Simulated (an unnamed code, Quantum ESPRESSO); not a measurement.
# The work function of Re(0001), 4 layers, one monolayer of S on hcp sites, level by level, part 3 of 6

How much energy does it take to lift an electron out of Re(0001), 4 layers, one monolayer of S on hcp sites, and how far do the settings matter?

Quantum ESPRESSO 7.5; plane-wave DFT, PBE, GBRV ultrasoft pseudopotentials; geometry and cross-check by the unnamed code with PAW datasets.

So far. Step 4 (Potential by pp.x): The vacuum is flat to 0.3 meV/Å, so its level is well defined. Inside the slab the curve depends on the local part of the pseudopotentials; only the vacuum level has a meaning of its own. Step 5 (Planar and running averages): Where the running mean is not flat inside, average.x's window, rounded to the grid, doesn't match the spacings there.

### 6. Valence density

The density shows how far the electrons spill into the vacuum.

File rho.in:

```
&inputpp
  prefix = 'scf'
  outdir = './out'
  filplot = 'rho.dat'
  plot_num = 0
/
```

Launch:

```sh
> OMP_NUM_THREADS=1 mpirun -n 4 pp.x -in rho.in > rho.out
```

What it wrote:

```text
[banner, memory and clock lines left out]
Program POST-PROC v.7.5 starts

          URL

     ./out/scf.save/

     IMPORTANT: XC functional enforced from input :
     Exchange-correlation= PBE
                           (   1   4   3   4   0   0   0)
     Any further DFT definition will be discarded
     Please, verify this is what you really want

     negative rho (up, down):  5.308E-01 0.000E+00

     Adding external electric field

     Computed dipole along edir(3) :
        Dipole                0.0586 Ry au,          0.1489 Debye
        Dipole field          0.0006 Ry au,

        Potential amp.       -0.0600 Ry
        Total length         46.5981 bohr

     Calling punch_plot, plot_num =   0
     Writing data to file  rho.dat
     Message from routine chdens:
     namelist plot not found or invalid, exiting
```

Numbers from this step:

```
electrons by integration : 66.00 e
```

The valence density, planar mean oscillates, so the rows of the table below give means over windows of 2.5 Å about each position, cut where the curve ends. Its maxima inside the range that stand out by 2 % of the span (Å: e/Å³): 8.1: 1.67, 8.6: 1.66, 10.3: 1.66, 10.7: 1.67, 12.6: 1.67, 13.0: 1.67, 14.8: 1.67, 15.3: 1.67. Its minima: 8.3: 1.59, 9.5: 0.388, 10.5: 1.58, 11.6: 0.365, 12.8: 1.58, 13.9: 0.377, 15.1: 1.60.

Mean over planes. The valence density, planar mean by z; means over each step:

```csv
z (Å),"valence density, planar mean (e/Å³)"
2.5,4.9e-6
5.0,0.00253
7.5,0.735
10.0,1.01
12.5,0.958
15.0,0.998
17.5,0.299
20.0,7.9e-4
22.5,0
```

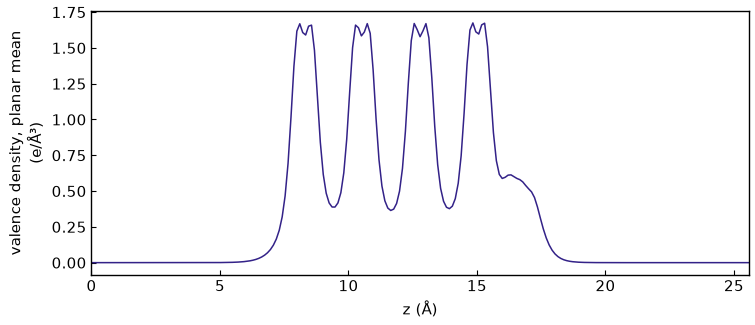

Valence density, planar mean, plotted against z.

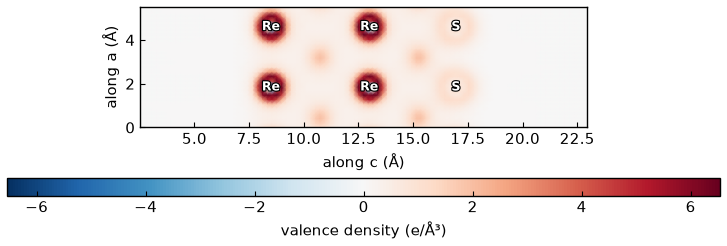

Valence density in the ca plane at fractional y = 0.667, with atoms of Re and S within 0.2 Å of it. It is the smooth field of the valence electrons, not physical close to the nuclei. The far vacuum is left out of the map.

The density integrates to 66.000 electrons, as the 66 of the input ask.

### 7. Projections on atomic orbitals

Projections on atomic orbitals tell which layers and orbitals hold the states near the zero of energy.

File pdos.in:

```
&projwfc
  prefix = 'scf'
  outdir = './out'
  filpdos = 'pdos'
  Emin = -1.185
  Emax = 10.815
  DeltaE = 0.1
  ngauss = 0
  degauss = 0.01
/
```

Launch:

```sh
> OMP_NUM_THREADS=1 mpirun -n 4 projwfc.x -in pdos.in > pdos.out
```

What it wrote:

```text
[banner, memory and clock lines left out]
Program PROJWFC v.7.5 starts

          URL

     ./out/scf.save/

     IMPORTANT: XC functional enforced from input :
     Exchange-correlation= PBE
                           (   1   4   3   4   0   0   0)
     Any further DFT definition will be discarded
     Please, verify this is what you really want

     negative rho (up, down):  5.308E-01 0.000E+00

     Adding external electric field

     Computed dipole along edir(3) :
        Dipole                0.0586 Ry au,          0.1489 Debye
        Dipole field          0.0006 Ry au,

        Potential amp.       -0.0600 Ry
        Total length         46.5981 bohr

     Gaussian broadening (read from input): ngauss,degauss=   0    0.010000

     Calling projwave ....
     one sub-group per band group will be used

     linear algebra parallelized on   4 procs

  Problem Sizes
  natomwfc =           56
  nx       =           28
  nbnd     =           40
  nkstot   =           74
  npwx     =         1256
  nkb      =          146

     Atomic states used for projection
     (read from pseudopotential files):

     state #   1: atom   1 (Re ), wfc  1 (l=0 m= 1)
     state #   2: atom   1 (Re ), wfc  2 (l=1 m= 1)
     state #   3: atom   1 (Re ), wfc  2 (l=1 m= 2)
     state #   4: atom   1 (Re ), wfc  2 (l=1 m= 3)
     state #   5: atom   1 (Re ), wfc  3 (l=2 m= 1)
     state #   6: atom   1 (Re ), wfc  3 (l=2 m= 2)
     state #   7: atom   1 (Re ), wfc  3 (l=2 m= 3)
     state #   8: atom   1 (Re ), wfc  3 (l=2 m= 4)
     state #   9: atom   1 (Re ), wfc  3 (l=2 m= 5)
     state #  10: atom   1 (Re ), wfc  4 (l=0 m= 1)
     state #  11: atom   1 (Re ), wfc  5 (l=1 m= 1)
     state #  12: atom   1 (Re ), wfc  5 (l=1 m= 2)
     state #  13: atom   1 (Re ), wfc  5 (l=1 m= 3)
     state #  14: atom   2 (Re ), wfc  1 (l=0 m= 1)
     state #  15: atom   2 (Re ), wfc  2 (l=1 m= 1)
     state #  16: atom   2 (Re ), wfc  2 (l=1 m= 2)
     state #  17: atom   2 (Re ), wfc  2 (l=1 m= 3)
     state #  18: atom   2 (Re ), wfc  3 (l=2 m= 1)
     state #  19: atom   2 (Re ), wfc  3 (l=2 m= 2)
     state #  20: atom   2 (Re ), wfc  3 (l=2 m= 3)
     state #  21: atom   2 (Re ), wfc  3 (l=2 m= 4)
     state #  22: atom   2 (Re ), wfc  3 (l=2 m= 5)
     state #  23: atom   2 (Re ), wfc  4 (l=0 m= 1)
     state #  24: atom   2 (Re ), wfc  5 (l=1 m= 1)
     state #  25: atom   2 (Re ), wfc  5 (l=1 m= 2)
     state #  26: atom   2 (Re ), wfc  5 (l=1 m= 3)
     state #  27: atom   3 (Re ), wfc  1 (l=0 m= 1)
     state #  28: atom   3 (Re ), wfc  2 (l=1 m= 1)
     state #  29: atom   3 (Re ), wfc  2 (l=1 m= 2)
     state #  30: atom   3 (Re ), wfc  2 (l=1 m= 3)
     state #  31: atom   3 (Re ), wfc  3 (l=2 m= 1)
     state #  32: atom   3 (Re ), wfc  3 (l=2 m= 2)
     state #  33: atom   3 (Re ), wfc  3 (l=2 m= 3)
     state #  34: atom   3 (Re ), wfc  3 (l=2 m= 4)
     state #  35: atom   3 (Re ), wfc  3 (l=2 m= 5)
     state #  36: atom   3 (Re ), wfc  4 (l=0 m= 1)
     state #  37: atom   3 (Re ), wfc  5 (l=1 m= 1)
     state #  38: atom   3 (Re ), wfc  5 (l=1 m= 2)
     state #  39: atom   3 (Re ), wfc  5 (l=1 m= 3)
     state #  40: atom   4 (Re ), wfc  1 (l=0 m= 1)
     state #  41: atom   4 (Re ), wfc  2 (l=1 m= 1)
     state #  42: atom   4 (Re ), wfc  2 (l=1 m= 2)
     state #  43: atom   4 (Re ), wfc  2 (l=1 m= 3)
     state #  44: atom   4 (Re ), wfc  3 (l=2 m= 1)
     state #  45: atom   4 (Re ), wfc  3 (l=2 m= 2)
     state #  46: atom   4 (Re ), wfc  3 (l=2 m= 3)
     state #  47: atom   4 (Re ), wfc  3 (l=2 m= 4)
     state #  48: atom   4 (Re ), wfc  3 (l=2 m= 5)
     state #  49: atom   4 (Re ), wfc  4 (l=0 m= 1)
     state #  50: atom   4 (Re ), wfc  5 (l=1 m= 1)
     state #  51: atom   4 (Re ), wfc  5 (l=1 m= 2)
     state #  52: atom   4 (Re ), wfc  5 (l=1 m= 3)
     state #  53: atom   5 (S  ), wfc  1 (l=0 m= 1)
     state #  54: atom   5 (S  ), wfc  2 (l=1 m= 1)
     state #  55: atom   5 (S  ), wfc  2 (l=1 m= 2)
     state #  56: atom   5 (S  ), wfc  2 (l=1 m= 3)

[... projections of each state ...]
Lowdin Charges:

     Atom #   1: total charge =  14.9708, s =  2.4533,
     Atom #   1: total charge =  14.9708, p =  7.0469, pz=  2.2774, px=  2.3847, py=  2.3847,
     Atom #   1: total charge =  14.9708, d =  5.4706, dz2=  1.0588, dxz=  1.0794, dyz=  1.0794, dx2-y2=  1.1265, dxy=  1.1265,
     Atom #   2: total charge =  14.9892, s =  2.3644,
     Atom #   2: total charge =  14.9892, p =  7.1573, pz=  2.3944, px=  2.3814, py=  2.3814,
     Atom #   2: total charge =  14.9892, d =  5.4675, dz2=  1.1290, dxz=  1.0607, dyz=  1.0606, dx2-y2=  1.1086, dxy=  1.1086,
     Atom #   3: total charge =  15.0059, s =  2.3624,
     Atom #   3: total charge =  15.0059, p =  7.1699, pz=  2.3936, px=  2.3882, py=  2.3882,
     Atom #   3: total charge =  15.0059, d =  5.4736, dz2=  1.0992, dxz=  1.0828, dyz=  1.0828, dx2-y2=  1.1044, dxy=  1.1044,
     Atom #   4: total charge =  15.3138, s =  2.3913,
     Atom #   4: total charge =  15.3138, p =  7.2665, pz=  2.4369, px=  2.4148, py=  2.4148,
     Atom #   4: total charge =  15.3138, d =  5.6560, dz2=  1.1560, dxz=  1.0958, dyz=  1.0958, dx2-y2=  1.1542, dxy=  1.1542,
     Atom #   5: total charge =   5.5454, s =  1.5656,
     Atom #   5: total charge =   5.5454, p =  3.9798, pz=  1.4384, px=  1.2707, py=  1.2707,
     Atom #   5: total charge =   5.5454, d =  0.0000, dz2=  0.0000, dxz=  0.0000, dyz=  0.0000, dx2-y2=  0.0000, dxy=  0.0000,
     Spilling Parameter:   0.0027
```

Read from the output:

- spilling of the projection: 0.0027

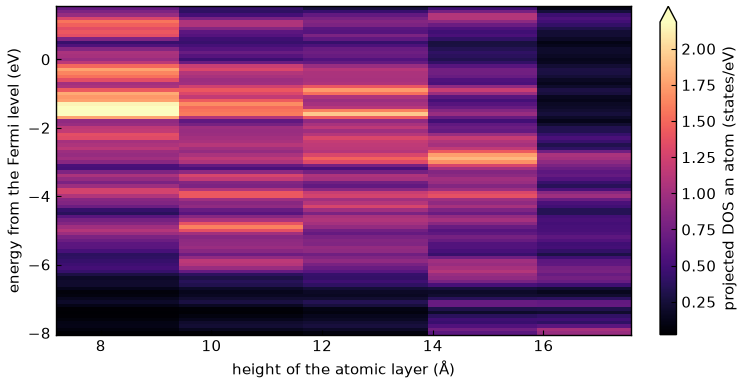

Projected DOS an atom over height of the atomic layer and energy from the Fermi level. Columns are the atomic layers from the bottom up.

The atomic orbitals miss 0.3 % of the occupied states; for empty states the projections can miss much more.

### 8. Self-consistent run: open boundaries by the effective screening medium

The effective screening medium with bc1 puts vacuum on both sides and removes the images along the normal. The slab must sit about z = 0, symmetry is kept, and the .esm1 file holds the planar potential.

File esm.in:

```
&control
  prefix = 'esm'
  outdir = './out'
  pseudo_dir = './pseudo'
  calculation = 'scf'
  tprnfor = .true.
/
&system
  ibrav = 0
  nat = 5
  ntyp = 2
  ecutwfc = 40
  ecutrho = 200
  occupations = 'smearing'
  smearing = 'mv'
  degauss = 0.02
  assume_isolated = 'esm'
  esm_bc = 'bc1'
/
&electrons
  conv_thr = 1e-07
  mixing_beta = 0.4
  electron_maxstep = 120
  mixing_mode = 'local-TF'
/
ATOMIC_SPECIES
  Re  186.2070  re_pbe_v1.2.uspp.F.UPF
  S   32.0600  s_pbe_v1.4.uspp.F.UPF
CELL_PARAMETERS angstrom
  2.75999999997399 0.00000000000000 0.00000000000000
  1.37999999998699 2.39023011442253 0.00000000000000
  0.00000000000000 0.00000000000000 25.68610000000000
ATOMIC_POSITIONS crystal
  Re  0.666666666667 0.666666666667 -0.164187689441
  Re  -0.000000000000 -0.000000000000 -0.077420916741
  Re  0.666666666667 0.666666666667 0.010675037624
  Re  -0.000000000000 -0.000000000000 0.097858327398
  S   0.666666666667 0.666666666667 0.164187689441
K_POINTS automatic
  12 12 1 0 0 0
```

Launch:

```sh
> OMP_NUM_THREADS=1 mpirun -n 4 pw.x -nk 4 -in esm.in > esm.out
```

What it wrote:

```text
[banner, memory and clock lines left out]
Program PWSCF v.7.5 starts
[citation notice left out]

[...]
Message from routine setup:
[...]
bravais-lattice index     =            0
     lattice parameter (alat)  =       5.2156  a.u.
     unit-cell volume          =    1143.5195 (a.u.)^3
     number of atoms/cell      =            5
     number of atomic types    =            2
     number of electrons       =        66.00
     number of Kohn-Sham states=           40
     kinetic-energy cutoff     =      40.0000  Ry
     charge density cutoff     =     200.0000  Ry
     scf convergence threshold =      1.0E-07
     mixing beta               =       0.4000
     number of iterations used =            8  local-TF  mixing
     Exchange-correlation=  SLA  PW   PBX  PBC
                           (   1   4   3   4   0   0   0)

     Effective Screening Medium Method
     Boundary Conditions: Vacuum-Slab-Vacuum
     total charge in unit cell        =   0.0000
     grid points for fit at edges     =        4

[...]
PseudoPot. # 1 for Re read from file:
     ./pseudo/re_pbe_v1.2.uspp.F.UPF
     Pseudo is Ultrasoft + core correction, Zval = 15.0
     Generated by new atomic code, or converted to UPF format
     Using radial grid of  981 points,  8 beta functions with:
                l(1) =   0
                l(2) =   0
                l(3) =   1
                l(4) =   1
                l(5) =   2
                l(6) =   2
                l(7) =   3
                l(8) =   3
     Q(r) pseudized with  8 coefficients,  rinner =    1.150   1.150   1.150
                                                       1.150   1.150   1.150
                                                       1.150

     PseudoPot. # 2 for S  read from file:
     ./pseudo/s_pbe_v1.4.uspp.F.UPF
     Pseudo is Ultrasoft + core correction, Zval =  6.0
     Generated by new atomic code, or converted to UPF format
     Using radial grid of  907 points,  6 beta functions with:
                l(1) =   0
                l(2) =   0
                l(3) =   1
                l(4) =   1
                l(5) =   2
                l(6) =   2
     Q(r) pseudized with  8 coefficients,  rinner =    1.300   1.300   1.300
                                                       1.300   1.300

     atomic species   valence    mass     pseudopotential
     Re               15.00   186.20700     Re( 1.00)
     S                 6.00    32.06000     S ( 1.00)

      6 Sym. Ops. (no inversion) found

[...]
number of k points=    19  Marzari-Vanderbilt smearing, width (Ry)=  0.0200
[...]
Dense  grid:    54729 G-vectors     FFT dimensions: (  24,  24, 225)

     Smooth grid:    39195 G-vectors     FFT dimensions: (  24,  24, 200)

     Initial potential from superposition of free atoms

     starting charge      63.9998, renormalised to      66.0000

     negative rho (up, down):  5.206E-01 0.000E+00
     Starting wfcs are   56 randomized atomic wfcs

     Self-consistent Calculation

     iteration #  1     ecut=    40.00 Ry     beta= 0.40
     Davidson diagonalization with overlap
     c_bands:  1 eigenvalues not converged
     c_bands:  1 eigenvalues not converged
     c_bands:  1 eigenvalues not converged
     ethr =  1.00E-02,  avg # of iterations =  9.4

     negative rho (up, down):  5.349E-01 0.000E+00

     total energy              =    -787.14609088 Ry
     estimated scf accuracy    <     413.59107153 Ry

     iteration #  2     ecut=    40.00 Ry     beta= 0.40
[...]
negative rho (up, down):  5.744E-01 0.000E+00

[...]
total energy              =    -782.04705801 Ry
     estimated scf accuracy    <     140.34059372 Ry

     iteration #  3     ecut=    40.00 Ry     beta= 0.40
[...]
negative rho (up, down):  5.689E-01 0.000E+00

[...]
total energy              =    -785.76272506 Ry
     estimated scf accuracy    <      61.37004673 Ry

     iteration #  4     ecut=    40.00 Ry     beta= 0.40
[...]
negative rho (up, down):  6.071E-01 0.000E+00

[...]
total energy              =    -772.18376524 Ry
     estimated scf accuracy    <      65.27700789 Ry

     iteration #  5     ecut=    40.00 Ry     beta= 0.40
[...]
c_bands:  3 eigenvalues not converged
     c_bands:  4 eigenvalues not converged
     c_bands:  5 eigenvalues not converged
     c_bands:  3 eigenvalues not converged
[...]
negative rho (up, down):  5.507E-01 0.000E+00

[...]
total energy              =    -779.13573865 Ry
     estimated scf accuracy    <    1251.86409239 Ry

     iteration #  6     ecut=    40.00 Ry     beta= 0.40
[...]
negative rho (up, down):  5.511E-01 0.000E+00

[...]
total energy              =    -788.69672744 Ry
     estimated scf accuracy    <     284.59755613 Ry

[...]
iteration # 55     ecut=    40.00 Ry     beta= 0.40
[...]
negative rho (up, down):  5.325E-01 0.000E+00

[...]
total energy              =    -786.65482663 Ry
     estimated scf accuracy    <       0.00000496 Ry

     iteration # 56     ecut=    40.00 Ry     beta= 0.40
[...]
negative rho (up, down):  5.325E-01 0.000E+00

[...]
total energy              =    -786.65475471 Ry
     estimated scf accuracy    <       0.00000079 Ry

     iteration # 57     ecut=    40.00 Ry     beta= 0.40
[...]
negative rho (up, down):  5.325E-01 0.000E+00

[...]
total energy              =    -786.65473439 Ry
     estimated scf accuracy    <       0.00000141 Ry

     iteration # 58     ecut=    40.00 Ry     beta= 0.40
[...]
negative rho (up, down):  5.325E-01 0.000E+00

[...]
End of self-consistent calculation

          k = 0.0000 0.0000 0.0000 (  4813 PWs)   bands (ev):

   -85.1113 -84.6655 -84.6144 -84.5803 -47.2817 -46.9082 -46.5386 -46.5386
   -46.4789 -46.0873 -46.0436 -46.0436 -45.9622 -45.9622 -45.8835 -45.8835
   -21.6483 -14.1785 -13.3212 -12.0808 -11.2917  -8.6158  -7.5389  -7.5389
    -7.1861  -6.6633  -6.4270  -6.4270  -6.3571  -6.1234  -6.1234  -5.6683
    -5.6683  -5.0148  -5.0148  -4.5455  -3.5368  -3.5368  -2.2751  -2.2750

          k = 0.0000 0.0962 0.0000 (  4881 PWs)   bands (ev):

   -85.1061 -84.6595 -84.6096 -84.5766 -47.2649 -46.8950 -46.6138 -46.5542
   -46.4742 -46.1099 -46.0954 -46.0612 -46.0097 -45.9756 -45.9393 -45.8959
   -21.5019 -13.9082 -13.0634 -11.8261 -11.0085  -8.7031  -7.9098  -7.3649
    -7.3018  -6.8712  -6.7300  -6.4054  -6.2862  -6.2275  -5.9096  -5.7253
    -5.5046  -5.2293  -5.1139  -4.8950  -3.6612  -3.5935  -2.3391  -2.1982

[...]
the Fermi energy is    -4.7249 ev

!    total energy              =    -786.65469639 Ry
     estimated scf accuracy    <       0.00000005 Ry
     smearing contrib. (-TS)   =       0.00248960 Ry
     internal energy E=F+TS    =    -786.65718600 Ry

     The total energy is F=E-TS. E is the sum of the following terms:
     one-electron contribution =   14295.76448115 Ry
     hartree contribution      =   -7170.71111413 Ry
     xc contribution           =    -218.89173550 Ry
     ewald contribution        =   -7692.81881751 Ry

     convergence has been achieved in  58 iterations

     negative rho (up, down):  5.325E-01 0.000E+00

     Forces acting on atoms (cartesian axes, Ry/au):

     atom    1 type  1   force =     0.00000000    0.00000000    0.02879484
     atom    2 type  1   force =     0.00000000    0.00000000   -0.02800158
     atom    3 type  1   force =    -0.00000000   -0.00000000   -0.00230485
     atom    4 type  1   force =    -0.00000000   -0.00000000    0.00216043
     atom    5 type  2   force =     0.00000000    0.00000000   -0.00032634

     Total force =     0.040290     Total SCF correction =     0.000670

[...]
```

Numbers from this step:

* free energy: -10702.9824 eV
* Fermi energy: -4.725 eV
* vacuum line at the lower end of the cell, over the Fermi level: 5.157 eV
* vacuum line at the upper end of the cell, over the Fermi level: 4.293 eV

The potential energy, planar mean oscillates, so the rows of the table below give means over windows of 2.17 Å about each position, cut where the curve ends. Its maxima inside the range that stand out by 2 % of the span (Å: eV): -3.1: -2.13, -0.9: -1.93, 1.4: -2.29, 3.4: -7.48. Its minima: -4.0: -14.4, -2.2: -14.7, 0.5: -14.6, 2.7: -15.5, 4.2: -20.4.

Electrostatic potential energy of an electron; zero at the Fermi level. Table of potential energy, planar mean by z; means over each step:

```csv
z (Å),"potential energy, planar mean (eV)"
-11.70,5.16
-9.53,5.16
-7.36,5.08
-5.19,-3.95
-3.02,-9.64
-0.85,-9.37
1.32,-9.80
3.49,-14.2
5.66,1.26
7.83,4.29
10.00,4.29
12.16,4.29
```

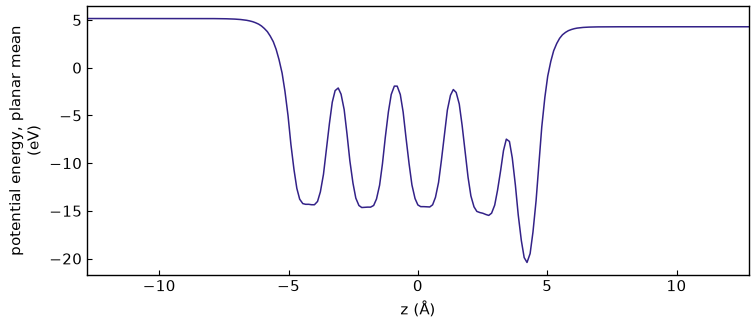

Potential energy, planar mean, plotted against z.

The vacuum levels are read from the outermost 0.7 Å of the cell on either side.

The run needed 58 iterations to bring the estimated error under 1e-07 Ry; the largest force on any atom, held or free, is 0.74 eV/Å.

The upper level is 4.293 eV against 4.292 eV from the periodic run.

[end of part 3 of 6]

[Logs are printed without paths, hosts, clocks, repeated set-up lines and the standing remarks that a program may print on its own settings, such as how far it seeks lower states.]

[Hosts, paths, dates, database ids (printed as entryN), source tags and the programs' standing remarks are cut or masked in the printed files.]

[Maps of the electrostatic potential energy from the unnamed code leave out the sawtooth potential of an applied field or a dipole correction, so their vacuum need not be flat; planar profiles and work functions include it.]
